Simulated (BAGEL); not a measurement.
# CASPT2(20,12)/6-31G(d) (density fitting with cc-pvqz-jkfit, spherical functions) run of SeF2 (SMILES F[Se]F)

Aim: the vertical singlet–triplet gap of SeF2 at CASPT2(20,12)/6-31G* (density fitting with cc-pvqz-jkfit, spherical functions), from 2 runs. 

The results are computed with BAGEL 1.2.2.

1 further run of the same task is left out (set aside as unsound or not needed).

### Step 1. The system as given

SeF2 has 3 atoms, charge 0, and is taken as a singlet. As SMILES, `F[Se]F`. Geometry: a GFN2-xTB relaxation, a rough one for these elements and not checked as a minimum.

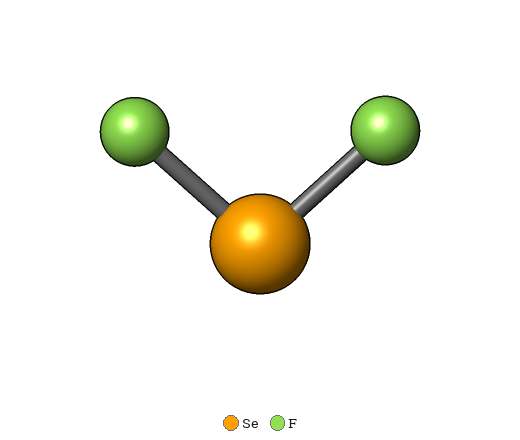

Viewed from a chosen angle; selenium orange, fluorine green.

### Step 2. A single-point energy at CASPT2(20,12)/6-31G(d) (density fitting with cc-pvqz-jkfit, spherical functions)

Contents of calc.json:

```json
{ "bagel" : [

{
  "title" : "molecule",
  "basis" : "6-31gs.json",
  "df_basis" : "cc-pvqz-jkfit",
  "angstrom" : true,
  "geometry" : [
    { "atom" : "Se", "xyz" : [       0.004560,      -0.007890,      -0.809500 ] },
    { "atom" : "F", "xyz" : [       1.316670,      -0.018700,       0.413670 ] },
    { "atom" : "F", "xyz" : [      -1.321230,       0.026590,       0.395840 ] }
  ]
},

{ "title" : "hf" },

{ "title" : "casscf", "nstate" : 1, "nact" : 12, "nclosed" : 16, "maxiter" : 200, "natocc" : true },

{ "title" : "print", "file" : "orbitals.molden", "orbitals" : true },

{ "title" : "smith", "method" : "caspt2", "ms" : true, "xms" : true, "sssr" : true, "shift" : 0.0, "ncore" : 11 }

]}
```

The basis set 6-31G* is read from a file made from the Basis Set Exchange's data (not shown).

Command:

```
$ BAGEL_NUM_THREADS=1 BAGEL calc.json > calc.out
```

Output:

```text
* using 1 threads per process

  ===============================================================
  ===============================================================

  *** Geometry ***

  { "atom" : "Se", "xyz" : [      0.008617,     -0.014910,     -1.529733 ] },
  { "atom" : "F", "xyz" : [      2.488146,     -0.035338,      0.781723 ] },
  { "atom" : "F", "xyz" : [     -2.496763,      0.050248,      0.748029 ] },

  Number of auxiliary basis functions:      430

  Since a DF basis is specified, we compute 2- and 3-index integrals:
    o Being stored without compression. Storage requirement is 0.012 GB

  Number of basis functions:       60
  Number of electrons      :       52

    * METHOD: MOLECULE                             0.15

  *** RHF ***

  === Nuclear Repulsion ===
   196.8697321295

      * DIIS with orbital gradients will be used.

  === RHF iteration (6-31gs.json) ===
      0      -2598.14268929          0.02474150           0.04
      1      -2598.23317525          0.01992334           0.04
      2      -2598.34123033          0.00117183           0.04
      3      -2598.34218763          0.00047943           0.04
      4      -2598.34231806          0.00016178           0.04
      5      -2598.34234657          0.00004270           0.04
      6      -2598.34234853          0.00000722           0.04
      7      -2598.34234858          0.00000260           0.04
      8      -2598.34234858          0.00000120           0.04
      9      -2598.34234858          0.00000034           0.04
     10      -2598.34234858          0.00000012           0.04
     11      -2598.34234858          0.00000005           0.04
     12      -2598.34234858          0.00000002           0.04
     13      -2598.34234858          0.00000000           0.04
    * SCF iteration converged.

    * Permanent dipole moment:
           (   -0.004475,     0.011211,     1.153766) a.u.

    * METHOD: HF                                   0.74

  ---------------------------
      CASSCF calculation
  ---------------------------

    * nstate   :      1
    * nclosed  :     16
    * nact     :     12
    * nvirt    :     32
  === CASSCF iteration (6-31gs.json) ===

    * Using the second-order algorithm

      0  0     -2598.37303053     3.86e-03      0.13

      1  0     -2598.40651781     2.88e-03      0.35

      2  0     -2598.40978690     7.61e-04      0.35

      3  0     -2598.41014359     2.16e-04      0.35

      4  0     -2598.41019509     9.05e-05      0.35

      5  0     -2598.41020407     4.76e-05      0.35

      6  0     -2598.41020581     2.50e-05      0.35

      7  0     -2598.41020617     1.28e-05      0.35

      8  0     -2598.41020624     6.36e-06      0.35

      9  0     -2598.41020626     3.12e-06      0.38

     10  0     -2598.41020626     1.52e-06      0.37

     11  0     -2598.41020626     7.32e-07      0.36

     12  0     -2598.41020626     3.52e-07      0.36

     13  0     -2598.41020626     1.68e-07      0.36

     14  0     -2598.41020626     8.03e-08      0.34

     15  0     -2598.41020626     3.82e-08      0.34

     16  0     -2598.41020626     1.82e-08      0.33

     17  0     -2598.41020626     8.61e-09      0.31

    * Second-order optimization converged. *

     guess   0:   closed 1111111111..         open ............

  === FCI iteration ===

      0  0     -2598.33811438     5.18e-03      0.00
      1  0     -2598.40157619     1.96e-03      0.00
      2  0     -2598.40896255     8.45e-04      0.00
      3  0     -2598.41003075     3.09e-04      0.00
      4  0     -2598.41019093     8.86e-05      0.00
      5  0     -2598.41020456     3.23e-05      0.00
      6  0     -2598.41020595     1.27e-05      0.00
      7  0     -2598.41020622     4.46e-06      0.00
      8  0     -2598.41020626     1.82e-06      0.00
      9  0     -2598.41020626     6.23e-07      0.00
     10  0     -2598.41020626     2.03e-07      0.00
     11  0     -2598.41020626     8.11e-08      0.00
     12  0     -2598.41020626     2.61e-08      0.00
     13  0     -2598.41020626     1.01e-08      0.00
     14  0     -2598.41020626     3.84e-09      0.00
     15  0     -2598.41020626     1.24e-09      0.00
     16  0     -2598.41020626     4.94e-10      0.00
     17  0     -2598.41020626     1.79e-10      0.00
     18  0 *   -2598.41020626     7.55e-11      0.00

     * ci vector, state   0, <S^2> = -0.0000
       2222222222..     0.9756473517
       22222222.22.    -0.0753837329
       222222222.2.    -0.0753449497
       22222222baba     0.0669520888
       22222222abab     0.0669520888
       222222222..2    -0.0633093989
       22222222baab     0.0621592414
       22222222abba     0.0621592414
       22222222.2.2    -0.0592363062

    * METHOD: CASSCF                               6.27

    * METHOD: PRINT                                0.01

  === SMITH program ===

    * freezing 11 orbitals

    * Approximate memory requirement for SMITH calulation per MPI process:
      o Storage requirement for T-amplitude, lambda, and residual is 0.01 GB
      o Storage requirement for MO integrals is 0.00 GB
    * Calculating and saving rdm4f

    * Zeroth order energy : state  0      -17.0472009349

    * CASPT2 iteration is performed using redundant basis

      ---- iteration ----

        0    -0.53562615     0.01179360      1.30
        1    -0.53891572     0.00127623      1.30
        2    -0.53901076     0.00018070      1.32
        3    -0.53901191     0.00002457      1.30
        4    -0.53901195     0.00000461      1.28
        5    -0.53901196     0.00000074      1.24

      -------------------

    * CASPT2 energy : state  0    -2598.9492182187
        reference weight              0.8944185026

    * METHOD: SMITH                               33.81

  ===============================================================
```

Run time: 41 s. Hardware: 1 thread of Arm Neoverse V2, shared host; peak memory 1.2 GiB.

### Step 3. The triplet at the same level

Contents of input.json:

```json
{ "bagel": [

{
  "title": "molecule",
  "basis": "6-31gs.json",
  "df_basis": "cc-pvqz-jkfit",
  "angstrom": true,
  "geometry": [
    { "atom": "Se", "xyz": [    0.004560,   -0.007890,   -0.809500 ] },
    { "atom": "F", "xyz": [    1.316670,   -0.018700,    0.413670 ] },
    { "atom": "F", "xyz": [   -1.321230,    0.026590,    0.395840 ] }
  ]
},
{
  "title": "hf"
},
{
  "title": "casscf",
  "nstate": 1,
  "nact": 12,
  "nclosed": 16,
  "nspin": 2,
  "maxiter": 200,
  "natocc": true
},
{
  "title": "print",
  "file": "orbitals.molden",
  "orbitals": true
},
{
  "title": "smith",
  "method": "caspt2",
  "ms": true,
  "xms": true,
  "sssr": true,
  "shift": 0.0,
  "ncore": 11
}

]}
```

The basis set 6-31G* is read from a file made from the Basis Set Exchange's data (not shown).

Command:

```
$ BAGEL_NUM_THREADS=1 BAGEL input.json > input.out
```

Output:

```text
* using 1 threads per process

  ===============================================================
  ===============================================================

  *** Geometry ***

  { "atom" : "Se", "xyz" : [      0.008617,     -0.014910,     -1.529733 ] },
  { "atom" : "F", "xyz" : [      2.488146,     -0.035338,      0.781723 ] },
  { "atom" : "F", "xyz" : [     -2.496763,      0.050248,      0.748029 ] },

  Number of auxiliary basis functions:      430

  Since a DF basis is specified, we compute 2- and 3-index integrals:
    o Being stored without compression. Storage requirement is 0.012 GB

  Number of basis functions:       60
  Number of electrons      :       52

    * METHOD: MOLECULE                             0.16

  *** RHF ***

  === Nuclear Repulsion ===
   196.8697321295

      * DIIS with orbital gradients will be used.

  === RHF iteration (6-31gs.json) ===
      0      -2598.14268929          0.02474150           0.05
      1      -2598.23317525          0.01992334           0.04
      2      -2598.34123033          0.00117183           0.04
      3      -2598.34218763          0.00047943           0.04
      4      -2598.34231806          0.00016178           0.04
      5      -2598.34234657          0.00004270           0.04
      6      -2598.34234853          0.00000722           0.04
      7      -2598.34234858          0.00000260           0.04
      8      -2598.34234858          0.00000120           0.05
      9      -2598.34234858          0.00000034           0.04
     10      -2598.34234858          0.00000012           0.05
     11      -2598.34234858          0.00000005           0.04
     12      -2598.34234858          0.00000002           0.04
     13      -2598.34234858          0.00000000           0.04
    * SCF iteration converged.

    * Permanent dipole moment:
           (   -0.004475,     0.011211,     1.153766) a.u.

    * METHOD: HF                                   0.75

  ---------------------------
      CASSCF calculation
  ---------------------------

    * nstate   :      1
    * nclosed  :     16
    * nact     :     12
    * nvirt    :     32
  === CASSCF iteration (6-31gs.json) ===

    * Using the second-order algorithm

      0  0     -2598.27896852     8.27e-03      0.11

      1  0     -2598.31170092     1.75e-03      0.33

      2  0     -2598.31318201     4.98e-04      0.32

      3  0     -2598.31325438     1.51e-04      0.31

      4  0     -2598.31325896     4.63e-05      0.33

      5  0     -2598.31325931     1.49e-05      0.34

      6  0     -2598.31325935     5.02e-06      0.32

      7  0     -2598.31325935     1.86e-06      0.32

      8  0     -2598.31325935     9.17e-07      0.32

      9  0     -2598.31325935     6.97e-07      0.32

     10  0     -2598.31325935     6.42e-07      0.31

     11  0     -2598.31325935     6.13e-07      0.31

     12  0     -2598.31325935     5.87e-07      0.30

     13  0     -2598.31325935     5.62e-07      0.31

     14  0     -2598.31325935     5.37e-07      0.31

     15  0     -2598.31325935     5.12e-07      0.30

     16  0     -2598.31325936     4.88e-07      0.30

     17  0     -2598.31325936     4.64e-07      0.31

     18  0     -2598.31325936     4.42e-07      0.30

     19  0     -2598.31325936     4.20e-07      0.30

     20  0     -2598.31325936     3.99e-07      0.31

     21  0     -2598.31325936     3.80e-07      0.31

     22  0     -2598.31325936     3.61e-07      0.31

     23  0     -2598.31325936     3.43e-07      0.32

     24  0     -2598.31325936     3.26e-07      0.33

     25  0     -2598.31325936     3.09e-07      0.32

     26  0     -2598.31325936     2.94e-07      0.32

     27  0     -2598.31325936     2.79e-07      0.31

     28  0     -2598.31325936     2.65e-07      0.32

     29  0     -2598.31325936     2.52e-07      0.30

     30  0     -2598.31325936     2.39e-07      0.30

     31  0     -2598.31325936     2.27e-07      0.30

     32  0     -2598.31325936     2.16e-07      0.30

     33  0     -2598.31325936     2.05e-07      0.30

     34  0     -2598.31325936     1.95e-07      0.30

     35  0     -2598.31325936     1.85e-07      0.30

     36  0     -2598.31325936     1.76e-07      0.31

     37  0     -2598.31325936     1.67e-07      0.30

     38  0     -2598.31325936     1.59e-07      0.30

     39  0     -2598.31325936     1.51e-07      0.30

     40  0     -2598.31325936     1.43e-07      0.30

     41  0     -2598.31325936     1.36e-07      0.30

     42  0     -2598.31325936     1.29e-07      0.30

     43  0     -2598.31325936     1.23e-07      0.29

     44  0     -2598.31325936     1.17e-07      0.32

     45  0     -2598.31325936     1.11e-07      0.31

     46  0     -2598.31325936     1.05e-07      0.30

     47  0     -2598.31325936     9.99e-08      0.31

     48  0     -2598.31325936     9.49e-08      0.29

     49  0     -2598.31325936     9.01e-08      0.30

     50  0     -2598.31325936     8.56e-08      0.29

     51  0     -2598.31325936     8.13e-08      0.29

     52  0     -2598.31325936     7.72e-08      0.29

     53  0     -2598.31325936     7.34e-08      0.29

     54  0     -2598.31325936     6.97e-08      0.29

     55  0     -2598.31325936     6.62e-08      0.29

     56  0     -2598.31325936     6.29e-08      0.29

     57  0     -2598.31325936     5.97e-08      0.29

     58  0     -2598.31325936     5.67e-08      0.30

     59  0     -2598.31325936     5.39e-08      0.29

     60  0     -2598.31325936     5.12e-08      0.29

     61  0     -2598.31325936     4.86e-08      0.30

     62  0     -2598.31325936     4.62e-08      0.29

     63  0     -2598.31325936     4.39e-08      0.29

     64  0     -2598.31325936     4.17e-08      0.28

     65  0     -2598.31325936     3.96e-08      0.28

     66  0     -2598.31325936     3.76e-08      0.29

     67  0     -2598.31325936     3.57e-08      0.29

     68  0     -2598.31325936     3.39e-08      0.28

     69  0     -2598.31325936     3.22e-08      0.29

     70  0     -2598.31325936     3.06e-08      0.28

     71  0     -2598.31325936     2.91e-08      0.28

     72  0     -2598.31325936     2.76e-08      0.28

     73  0     -2598.31325936     2.62e-08      0.28

     74  0     -2598.31325936     2.49e-08      0.28

     75  0     -2598.31325936     2.37e-08      0.29

     76  0     -2598.31325936     2.25e-08      0.29

     77  0     -2598.31325936     2.14e-08      0.28

     78  0     -2598.31325936     2.03e-08      0.28

     79  0     -2598.31325936     1.93e-08      0.28

     80  0     -2598.31325936     1.83e-08      0.28

     81  0     -2598.31325936     1.74e-08      0.29

     82  0     -2598.31325936     1.65e-08      0.28

     83  0     -2598.31325936     1.57e-08      0.28

     84  0     -2598.31325936     1.49e-08      0.29

     85  0     -2598.31325936     1.42e-08      0.28

     86  0     -2598.31325936     1.34e-08      0.28

     87  0     -2598.31325936     1.28e-08      0.29

     88  0     -2598.31325936     1.21e-08      0.29

     89  0     -2598.31325936     1.15e-08      0.28

     90  0     -2598.31325936     1.09e-08      0.29

     91  0     -2598.31325936     1.04e-08      0.27

     92  0     -2598.31325936     9.87e-09      0.27

    * Second-order optimization converged. *

     guess   0:   closed 111111111...         open .........11.

  === FCI iteration ===

      0  0     -2598.26094319     5.37e-03      0.00
      1  0     -2598.30329643     2.35e-03      0.00
      2  0     -2598.31151543     1.05e-03      0.00
      3  0     -2598.31285861     4.73e-04      0.00
      4  0     -2598.31319529     1.67e-04      0.00
      5  0     -2598.31324714     7.72e-05      0.00
      6  0     -2598.31325688     3.72e-05      0.00
      7  0     -2598.31325898     1.53e-05      0.00
      8  0     -2598.31325928     7.36e-06      0.00
      9  0     -2598.31325934     2.77e-06      0.00
     10  0     -2598.31325935     1.12e-06      0.00
     11  0     -2598.31325936     5.24e-07      0.00
     12  0     -2598.31325936     1.94e-07      0.00
     13  0     -2598.31325936     7.46e-08      0.00
     14  0     -2598.31325936     2.46e-08      0.00
     15  0     -2598.31325936     9.97e-09      0.00
     16  0     -2598.31325936     3.81e-09      0.00
     17  0     -2598.31325936     1.36e-09      0.00
     18  0     -2598.31325936     5.12e-10      0.00
     19  0     -2598.31325936     2.18e-10      0.00
    ** throwing out 1 trial vectors **
     20  0     -2598.31325936     1.11e-10      0.00
    ** throwing out 1 trial vectors **
     21  0 *   -2598.31325936     4.88e-11      0.00

     * ci vector, state   0, <S^2> = 2.0000
       222222222aa.    -0.9779620518
       22222222.aa2     0.0827789428
       2222222.2aa2     0.0699476992
       2222222aba2a     0.0534405159
       22222222aa.2     0.0512328469

    * METHOD: CASSCF                              27.73

    * METHOD: PRINT                                0.01

  === SMITH program ===

    * freezing 11 orbitals

    * Approximate memory requirement for SMITH calulation per MPI process:
      o Storage requirement for T-amplitude, lambda, and residual is 0.01 GB
      o Storage requirement for MO integrals is 0.00 GB
    * Calculating and saving rdm4f

    * Zeroth order energy : state  0      -16.3930912146

    * CASPT2 iteration is performed using redundant basis

      ---- iteration ----

        0    -0.57524299     0.00768643      1.26
        1    -0.57673007     0.00057756      1.27
        2    -0.57675279     0.00006964      1.26
        3    -0.57675300     0.00000716      1.25
        4    -0.57675300     0.00000091      1.22

      -------------------

    * CASPT2 energy : state  0    -2598.8900123583
        reference weight              0.8799281010

    * METHOD: SMITH                               30.88

  ===============================================================
```

Run time: 60 s. Hardware: 1 thread of Arm Neoverse V2, shared host; peak memory 0.82 GiB.

### Step 4. Summary of results

Level: CASPT2(20,12)/6-31G* (density fitting with cc-pvqz-jkfit, spherical functions), 11 core orbitals frozen.

```
                                        quantity           value
                           singlet: total energy  -2598.94922 Eh
                           triplet: total energy  -2598.89001 Eh
vertical energy of the triplet above the singlet        1.611 eV
```

At this shape the triplet lies 1.61 eV (37 kcal/mol) above the singlet.
